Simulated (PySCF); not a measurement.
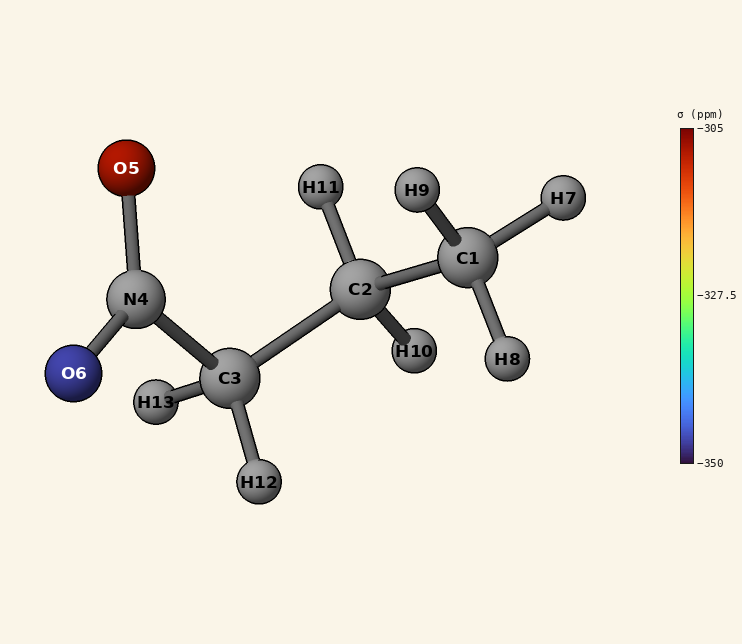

Atoms are coloured by their isotropic NMR shieldings (O only, the others grey). The computed structure is the end point of a PBE0-D3(BJ)/def2-SVP optimisation. No frequency run is at hand to confirm it as a minimum. Method: GIAO LDA/pcSseg-1 NMR shielding, non-relativistic, gas phase (PySCF 2.14.0).

List the isotropic NMR shieldings of the O atoms.

```csv
atom,σ (ppm)
O5,−307.9
O6,−347.0
```

Run time: the LDA/pcSseg-1 NMR shielding run behind this (13 atoms in its input) needed 24 s (wall time) on one thread of AMD EPYC 7R43, with a peak memory of 0.77 GiB. The host was shared with other jobs, which can slow a run.
